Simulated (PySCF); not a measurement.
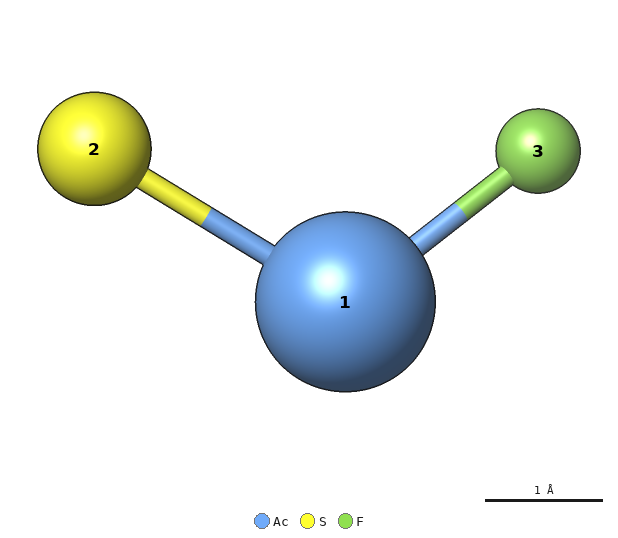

The atoms are numbered. The species is neutral and a spin singlet. The geometry was computed by an optimisation with B3LYP/RSC97/def2-SVP with core potentials.

What are the angles S2–Ac1–F3?

| angle | degrees |
| --- | --- |
| S2–Ac1–F3 | 110.8 |

The search tried a few shapes and spins; others may lie lower.

The calculation behind this (3 atoms in its input) took 1.8 min on 4 threads of Arm Neoverse V1. The host was shared, so the time is rough.
